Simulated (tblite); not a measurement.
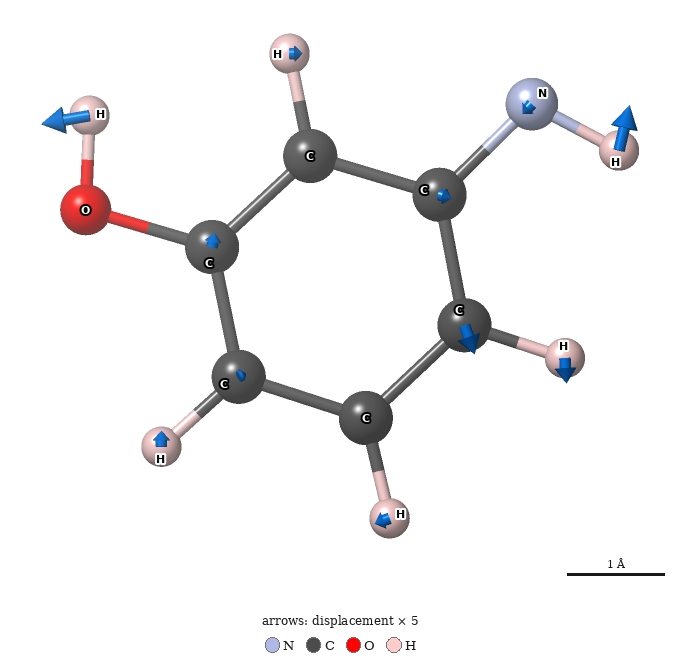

This is a relaxation of C$_{6}$H$_{6}$NO (multiplicity 2). The starting structure is drawn; blue arrows show the displacements, magnified 5 times. The two geometries are superimposed by the best rigid fit.

The picture is a ball-and-stick view, seen face on.

Level of theory: tblite 0.8.0, GFN2-xTB geometry optimisation, gas phase. 

**Which element moves most?**

Hydrogen: up to 0.10 Å, against 0.06 Å for carbon.

**Describe the change and its energy.**

The largest move after the best rigid fit is that of an H atom, 0.10 Å. By element the largest moves are H 0.10 Å, C 0.06 Å, N 0.03 Å, O 0.01 Å. Some distances before and after: C–C 1.384 → 1.435 Å, C–N 1.346 → 1.306 Å, C–C 1.408 → 1.370 Å, C–C 1.381 → 1.404 Å. Among the angles between lasting bonds that change: C–N–H 107.5° → 113.4°, C–O–H 104.3° → 109.9°, C–C–H 121.4° → 119.0°. Over 19 geometry steps the energy falls by 0.181 eV.

The GFN2-xTB geometry optimisation behind this (14 atoms in its input) took 0.11 s of wall time on one thread of Arm Neoverse V1, with a peak memory of 0.18 GiB. The host was shared with other jobs, which can slow a run.
